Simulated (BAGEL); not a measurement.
# [CH3]− (SMILES [CH3-]): CASPT2(8,7)/6-31G(d) (density fitting with qzvpp-jkfit, spherical functions)

Aim: the energy change on altering one bond length of [CH3]− at CASPT2(8,7)/6-31G* (density fitting with qzvpp-jkfit, spherical functions), from 2 runs. 

The calculation is run with BAGEL 1.2.2.

## Step 1: The system as given

[CH3]−: 4 atoms, total charge -1, spin state singlet. SMILES: `[CH3-]`. The shape is that of a GFN2-xTB optimisation.

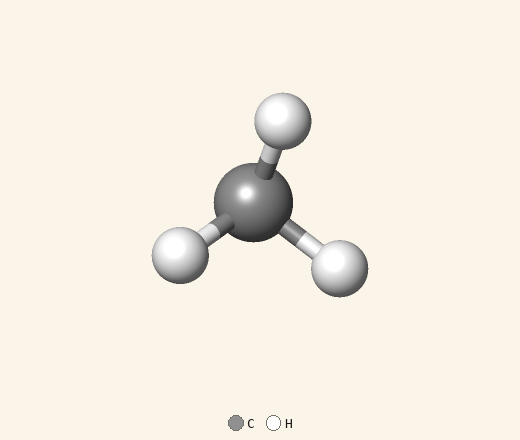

Viewed from a chosen angle; carbon grey, hydrogen white.

## Step 2: A single-point energy at CASPT2(8,7)/6-31G(d) (density fitting with qzvpp-jkfit, spherical functions)

The input, input.json:

```json
{ "bagel": [

{
  "title": "molecule",
  "basis": "6-31gs.json",
  "df_basis": "qzvpp-jkfit",
  "angstrom": true,
  "geometry": [
    { "atom": "C", "xyz": [   -0.165700,   -0.175660,    0.295830 ] },
    { "atom": "H", "xyz": [    0.142150,    0.916260,    0.459990 ] },
    { "atom": "H", "xyz": [   -0.786170,   -0.102480,   -0.665750 ] },
    { "atom": "H", "xyz": [    0.809720,   -0.638120,   -0.090080 ] }
  ]
},
{ "title": "hf", "charge": -1 },
{ "title": "casscf", "nstate": 1, "nact": 7, "nclosed": 1, "charge": -1, "maxiter": 200, "natocc": true },
{ "title": "print", "file": "orbitals.molden", "orbitals": true },
{ "title": "smith", "method": "caspt2", "ms": true, "xms": true, "sssr": true, "shift": 0.0, "ncore": 1 }

]}
```

The basis set 6-31G* is read from a file made from the Basis Set Exchange's data (not shown).

Launch:

```sh
$ BAGEL_NUM_THREADS=1 BAGEL input.json > input.out
```

The log of the run:

```text
* using 1 threads per process

  ===============================================================
  ===============================================================

  *** Geometry ***

  { "atom" : "C", "xyz" : [     -0.313128,     -0.331949,      0.559038 ] },
  { "atom" : "H", "xyz" : [      0.268625,      1.731480,      0.869255 ] },
  { "atom" : "H", "xyz" : [     -1.485646,     -0.193659,     -1.258085 ] },
  { "atom" : "H", "xyz" : [      1.530149,     -1.205872,     -0.170227 ] },

  Number of auxiliary basis functions:      129

  Since a DF basis is specified, we compute 2- and 3-index integrals:
    o Being stored without compression. Storage requirement is 0.000 GB

  Number of basis functions:       20
  Number of electrons      :        9

    * METHOD: MOLECULE                             0.01

  *** RHF ***

  === Nuclear Repulsion ===
     9.2005162231

      * DIIS with orbital gradients will be used.

  === RHF iteration (6-31gs.json) ===
      0        -39.35896873          0.05111880           0.00
      1        -39.44578411          0.02063057           0.00
      2        -39.46496314          0.00231252           0.00
      3        -39.46532906          0.00034967           0.00
      4        -39.46535619          0.00015801           0.00
      5        -39.46536393          0.00002456           0.00
      6        -39.46536407          0.00000380           0.00
      7        -39.46536408          0.00000066           0.00
      8        -39.46536408          0.00000026           0.00
      9        -39.46536408          0.00000001           0.00
     10        -39.46536408          0.00000000           0.00
    * SCF iteration converged.

    * Permanent dipole moment:
           (   -0.298899,    -0.316964,     0.532747) a.u.

    * METHOD: HF                                   0.02

  ---------------------------
      CASSCF calculation
  ---------------------------

    * nstate   :      1
    * nclosed  :      1
    * nact     :      7
    * nvirt    :     12
  === CASSCF iteration (6-31gs.json) ===

    * Using the second-order algorithm

      0  0       -39.48817873     6.39e-03      0.01

      1  0       -39.52333516     2.89e-03      0.01

      2  0       -39.52554534     9.68e-04      0.01

      3  0       -39.52576946     5.20e-04      0.01

      4  0       -39.52581364     2.80e-04      0.01

      5  0       -39.52582301     1.46e-04      0.01

      6  0       -39.52582502     7.38e-05      0.01

      7  0       -39.52582546     3.65e-05      0.01

      8  0       -39.52582555     1.78e-05      0.01

      9  0       -39.52582557     8.54e-06      0.01

     10  0       -39.52582558     4.08e-06      0.01

     11  0       -39.52582558     1.94e-06      0.01

     12  0       -39.52582558     9.15e-07      0.01

     13  0       -39.52582558     4.31e-07      0.01

     14  0       -39.52582558     2.03e-07      0.01

     15  0       -39.52582558     9.49e-08      0.01

     16  0       -39.52582558     4.44e-08      0.01

     17  0       -39.52582558     2.07e-08      0.01

     18  0       -39.52582558     9.74e-09      0.01

    * Second-order optimization converged. *

     guess   0:   closed 1111...              open .......

  === FCI iteration ===

      0  0       -39.46479067     9.34e-03      0.00
      1  0       -39.52116157     2.96e-03      0.00
      2  0       -39.52546127     8.59e-04      0.00
      3  0       -39.52580553     1.80e-04      0.00
      4  0       -39.52582453     4.44e-05      0.00
      5  0       -39.52582553     8.87e-06      0.00
      6  0       -39.52582558     1.97e-06      0.00
      7  0       -39.52582558     5.52e-07      0.00
      8  0       -39.52582558     1.24e-07      0.00
      9  0       -39.52582558     2.66e-08      0.00
     10  0       -39.52582558     5.50e-09      0.00
     11  0       -39.52582558     1.46e-09      0.00
     12  0       -39.52582558     3.96e-10      0.00
     13  0 *     -39.52582558     9.81e-11      0.00

     * ci vector, state   0, <S^2> = -0.0000
       2222...    -0.9818619538
       22.2..2     0.0685780879
       222..2.     0.0683719846
       2.222..     0.0607341425

    * METHOD: CASSCF                               0.23

    * METHOD: PRINT                                0.00

  === SMITH program ===

    * freezing 1 orbital

    * Approximate memory requirement for SMITH calulation per MPI process:
      o Storage requirement for T-amplitude, lambda, and residual is 0.00 GB
      o Storage requirement for MO integrals is 0.00 GB
    * Calculating and saving rdm4f

    * Zeroth order energy : state  0       -1.8378298230

    * CASPT2 iteration is performed using redundant basis

      ---- iteration ----

        0    -0.08181732     0.01517257      0.02
        1    -0.08298223     0.00167926      0.02
        2    -0.08300953     0.00020611      0.02
        3    -0.08300992     0.00003596      0.02
        4    -0.08300994     0.00000526      0.02
        5    -0.08300994     0.00000083      0.02

      -------------------

    * CASPT2 energy : state  0      -39.6088355145
        reference weight              0.9734159274

    * METHOD: SMITH                                0.38

  ===============================================================
```

Wall time 0.81 s (1 thread of Arm Neoverse V2, shared host).

## Step 3: The distorted shape

The input, calc.json:

```json
{ "bagel" : [

{
  "title" : "molecule",
  "basis" : "6-31gs.json",
  "df_basis" : "qzvpp-jkfit",
  "angstrom" : true,
  "geometry" : [
    { "atom" : "C", "xyz" : [       0.578869,      -0.263477,       1.449733 ] },
    { "atom" : "H", "xyz" : [       0.886719,       0.828443,       1.613893 ] },
    { "atom" : "H", "xyz" : [      -0.786170,      -0.102480,      -0.665750 ] },
    { "atom" : "H", "xyz" : [       1.554289,      -0.725937,       1.063823 ] }
  ]
},

{
  "title" : "hf",
  "charge" : -1
},

{
  "title" : "casscf",
  "nstate" : 1,
  "nact" : 7,
  "nclosed" : 1,
  "charge" : -1,
  "maxiter" : 200,
  "natocc" : true
},

{
  "title" : "print",
  "file" : "orbitals.molden",
  "orbitals" : true
},

{
  "title" : "smith",
  "method" : "caspt2",
  "ms" : true,
  "xms" : true,
  "sssr" : true,
  "shift" : 0.0,
  "ncore" : 1
}

]}
```

The basis set 6-31G* is read from a file made from the Basis Set Exchange's data (not shown).

Launch:

```sh
$ BAGEL_NUM_THREADS=1 BAGEL calc.json > calc.out
```

The log of the run:

```text
* using 1 threads per process

  ===============================================================
  ===============================================================

  *** Geometry ***

  { "atom" : "C", "xyz" : [      1.093904,     -0.497899,      2.739598 ] },
  { "atom" : "H", "xyz" : [      1.675656,      1.565530,      3.049816 ] },
  { "atom" : "H", "xyz" : [     -1.485646,     -0.193659,     -1.258085 ] },
  { "atom" : "H", "xyz" : [      2.937181,     -1.371822,      2.010334 ] },

  Number of auxiliary basis functions:      129

  Since a DF basis is specified, we compute 2- and 3-index integrals:
    o Being stored without compression. Storage requirement is 0.000 GB

  Number of basis functions:       20
  Number of electrons      :        9

    * METHOD: MOLECULE                             0.01

  *** RHF ***

  === Nuclear Repulsion ===
     7.4510097325

      * DIIS with orbital gradients will be used.

  === RHF iteration (6-31gs.json) ===
      0        -39.25230010          0.04029220           0.00
      1        -39.31436539          0.01984369           0.00
      2        -39.33499861          0.00334964           0.00
      3        -39.33645229          0.00100262           0.00
      4        -39.33663484          0.00047743           0.00
      5        -39.33668524          0.00023937           0.00
[... 6 lines of this table left out ...]
     12        -39.33670147          0.00000003           0.00
     13        -39.33670147          0.00000000           0.00
    * SCF iteration converged.

    * Permanent dipole moment:
           (   -2.061847,    -0.243466,    -1.818013) a.u.

    * METHOD: HF                                   0.03

  ---------------------------
      CASSCF calculation
  ---------------------------

    * nstate   :      1
    * nclosed  :      1
    * nact     :      7
    * nvirt    :     12
  === CASSCF iteration (6-31gs.json) ===

    * Using the second-order algorithm

      0  0       -39.38221846     1.57e-02      0.01

      1  0       -39.41533945     5.38e-03      0.01

      2  0       -39.41798256     1.73e-03      0.01

[... 27 lines of this table left out ...]

     17  0       -39.41817179     6.57e-09      0.01

    * Second-order optimization converged. *

     guess   0:   closed 1111...              open .......

  === FCI iteration ===

      0  0       -39.31932530     9.28e-03      0.00
      1  0       -39.39324798     4.68e-03      0.00
      2  0       -39.41411408     2.02e-03      0.00
      3  0       -39.41756643     7.54e-04      0.00
      4  0       -39.41807474     3.00e-04      0.00
      5  0       -39.41814998     1.15e-04      0.00
[... 12 lines of this table left out ...]
     18  0       -39.41817179     1.83e-10      0.00
     19  0 *     -39.41817179     6.03e-11      0.00

     * ci vector, state   0, <S^2> = 0.0000
       2222...     0.9341457726
       222.2..    -0.3086330527
       22.2.2.    -0.0696767136
       2.22..2    -0.0674989746
       2ab2.ab    -0.0520666780
       2ba2.ba    -0.0520666780

    * METHOD: CASSCF                               0.26

    * METHOD: PRINT                                0.00

  === SMITH program ===

    * freezing 1 orbital

    * Approximate memory requirement for SMITH calulation per MPI process:
      o Storage requirement for T-amplitude, lambda, and residual is 0.00 GB
      o Storage requirement for MO integrals is 0.00 GB
    * Calculating and saving rdm4f

    * Zeroth order energy : state  0       -1.6707169778

    * CASPT2 iteration is performed using redundant basis

      ---- iteration ----

        0    -0.07761583     0.01219914      0.02
        1    -0.07846614     0.00127281      0.02
        2    -0.07848316     0.00015587      0.02
        3    -0.07848340     0.00002387      0.02
        4    -0.07848341     0.00000367      0.02
        5    -0.07848341     0.00000056      0.02

      -------------------

    * CASPT2 energy : state  0      -39.4966551947
        reference weight              0.9726688209

    * METHOD: SMITH                                0.39

  ===============================================================
```

Run time: 0.85 s. Hardware: 1 thread of Arm Neoverse V2, shared host.

## Step 4: What came out

Level: CASPT2(8,7)/6-31G* (density fitting with qzvpp-jkfit, spherical functions), 1 core orbital frozen.

| quantity | value |
| --- | --- |
| first shape: total energy | -39.60884 Eh |
| distorted shape: total energy | -39.49666 Eh |
| energy change with the C1–H3 bond stretched from 1.147 to 2.523 Å | 3.053 eV |

With the C1–H3 bond stretched from 1.147 to 2.523 Å the energy rises by 3.05 eV (70 kcal/mol). The first shape isn't relaxed at this level, so the change isn't measured from a minimum.
